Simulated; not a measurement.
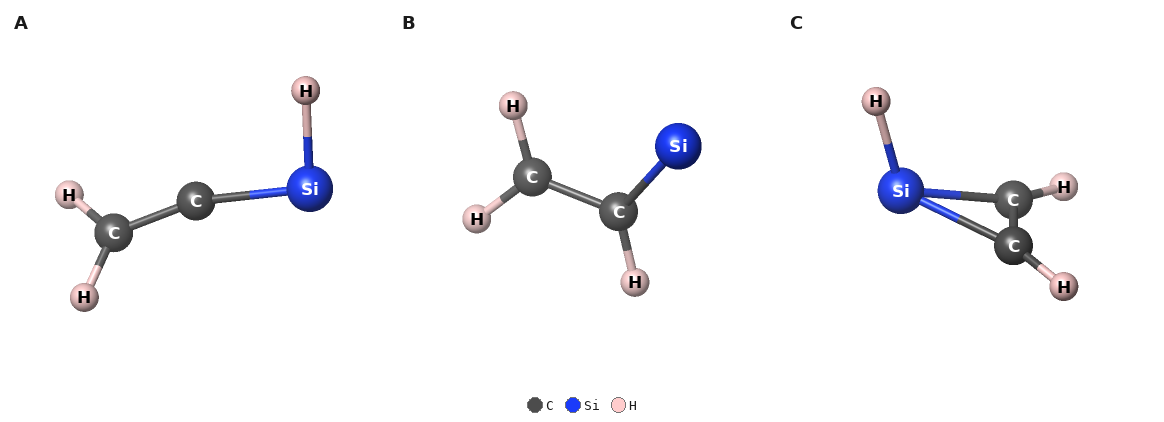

3 stationary structures of one formula. The species is neutral and a spin doublet. Geometries: PBE-D4/def2-SVP. Electronic energies: PBE-D4/def2-SVP, without zero-point energy. No frequency run is at hand to confirm each as a minimum.

> Which is lowest in energy, and by how much?

B is lowest (C1); C lies 25.4 kJ/mol above it (Cs), A lies 56.6 kJ/mol above it.

Timing: 3 timed runs behind this (inputs of 6 atoms) took 14 to 30 s of wall time each, on 2 threads of Arm Neoverse V1. The hosts were shared, so the times are rough. The program was a development build.
